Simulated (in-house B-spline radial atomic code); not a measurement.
The Mc⁶⁺ ion; electrons: [Rn] 5f14 6d7 7s2 (high spin). All runs are scalar-relativistic, spin-polarised and spherical, computed with an in-house B-spline radial code (spin-free X2C). Hartree-Fock is the average over the configuration. Wanted, and plotted below: the eigenvalue (eV) of the 7s up orbital by 6 methods.

The deepest is Hartree-Fock (−86.56) and the shallowest revTPSS (−81.98), a spread of 4.59 eV. In order (eV): Hartree-Fock (−86.56), LDA (PW92) (−82.32), r2SCAN (−82.30), AM05 (−82.05), PBE (−81.98), revTPSS (−81.98). On the whole, exact exchange removes self-interaction and deepens occupied levels.

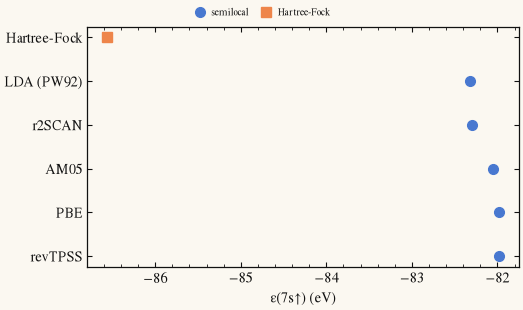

Cost: 6 timed runs behind this took 0.25 to 0.68 s of wall time each (median 0.4 s), on one thread (processor not recorded).
